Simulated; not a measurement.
A series of calculations on CH5ClOSi

Part 1: Relaxation

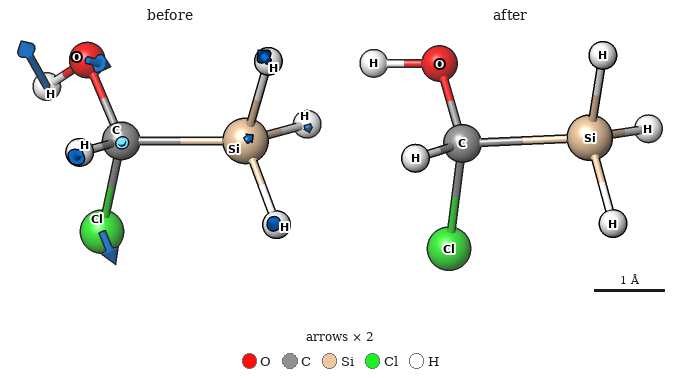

The structure of CH₅ClOSi before (left) and after (right) a relaxation, at one scale. The blue arrows give the displacements, 2 times their true length.

Style: ball-and-stick. Shown at a tilt.

The run was meant to prepare an end point of a later path (torsion) calculation, from a guessed geometry; whether the relaxed structure still is that end point isn't judged here.

The calculation used an electronic-structure code, RKS B3LYP/def2-SVP. Settings: no spin polarisation; force threshold 0.015 eV/Å; at most 40 steps.

Summarise the run.

Over 7 geometry steps the energy falls by 56.2 kJ/mol. Largest force component: 3 eV/Å at the start, 0.0078 eV/Å at the end. The largest move after the best rigid fit is that of an H atom, 0.57 Å. Largest moves by element: H 0.57 Å, Cl 0.27 Å, O 0.24 Å, C 0.11 Å, Si 0.08 Å. Some distances before and after: C–Cl 1.746 → 1.865 Å, C–Si 1.841 → 1.915 Å, H–Si 1.558 → 1.492 Å, H–O 1.031 → 0.969 Å. Bond angles that change, for instance: C–O–H 102.9° → 109.7°, O–C–Si 116.1° → 109.3°, Cl–C–H 109.1° → 102.5°. Among other motions, groups turn about C–O by about 50°. The run took 28 s on 1 thread of Arm Neoverse V2, with other jobs on the host, peak memory 0.17 GiB.

Part 2: Relaxation

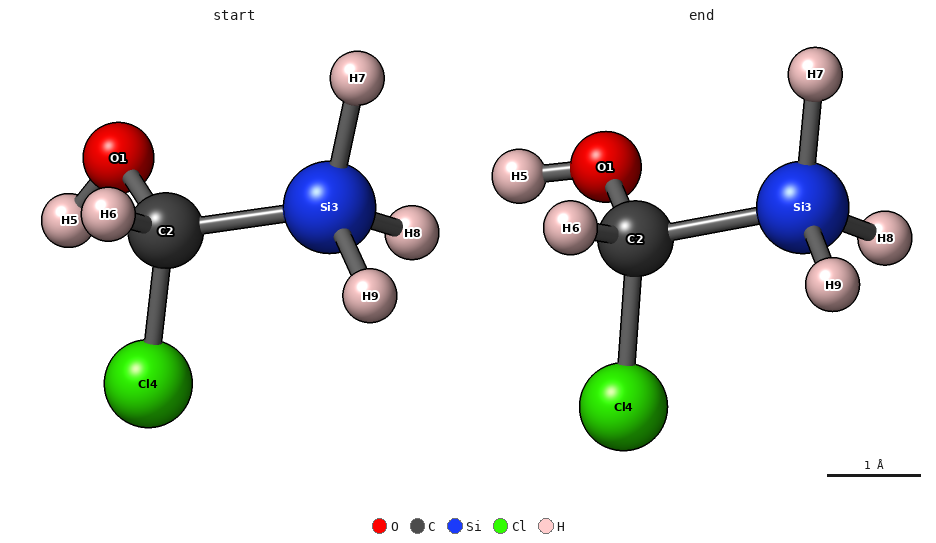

The structure of CH$_{5}$ClOSi before (left) and after (right) a relaxation, at one scale.

The picture is a ball-and-stick view, seen at a tilt.

The run was meant to prepare an end point of a later path (torsion) calculation, from a guessed geometry; whether the relaxed structure still is that end point isn't judged here.

Theory: RKS B3LYP/def2-SVP. (no spin polarisation; force threshold 0.015 eV/Å; at most 40 steps)

**What changed between the two?**

The largest move after the best rigid fit is that of H5, 0.57 Å. Largest moves by element: H 0.57 Å, Cl 0.27 Å, O 0.25 Å, C 0.11 Å, Si 0.07 Å. Near-neighbour distances that change, for instance: C2–Cl4 1.746 → 1.866 Å, C2–Si3 1.841 → 1.915 Å, Si3–H9 1.558 → 1.488 Å, O1–H5 1.031 → 0.969 Å. Bond angles that change, for instance: C2–O1–H5 102.9° → 109.7°, O1–C2–Si3 116.1° → 109.4°, Cl4–C2–H6 109.1° → 102.4°. Among other motions, groups turn about O1–C2 by about 50°. The energy falls by 0.576 eV in 10 geometry steps. The largest force component goes from 2.2 to 0.0051 eV/Å. Cost: 38 s on 1 thread of Arm Neoverse V2, with other jobs on the host, peak memory 0.17 GiB.

Part 3: Path

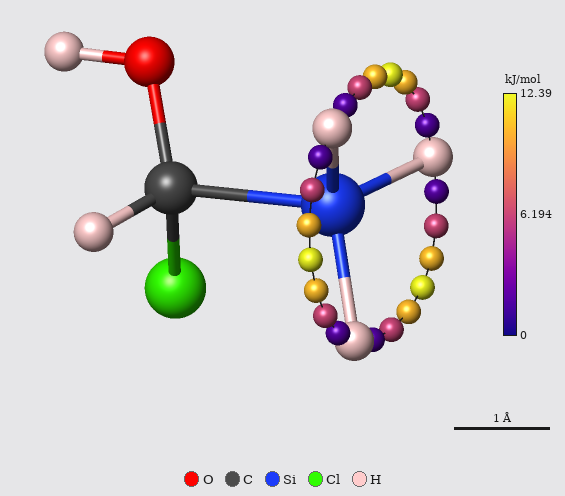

A search for the minimum-energy path of CH5ClOSi by the nudged elastic band. Images are numbered from 0 (start) to 8 (end). The start is drawn whole; smaller spheres mark the moving atoms (H) in the later images, joined by lines and coloured by the energy of the image relative to the start. Style: ball-and-stick. Shown at a tilt.

All numbers below come from RKS B3LYP/def2-SVP. Run with 7 movable images; climbing image; force threshold 0.05 eV/Å; iteration limit 49; starting path by image-dependent pair potential.

> Describe the path and its energy.

The motion is a rotation about the C–Si bond by about 120°. No bond forms or breaks between the ends. Bond angles that change up to the highest image, for instance: Si–C–Cl 107.0° → 109.6°, C–Si–H 108.7° → 111.2°. The barrier is about 12.4 kJ/mol in both directions, with image 4 at the top; the ends have the same energy. The band converged in 4 iterations. The largest component of the band force went from 1.2 to 0.039 eV/Å. The climbing image converged on the top of the path. Its vibrational analysis gives one imaginary mode (166i cm⁻¹), as a transition state must have.
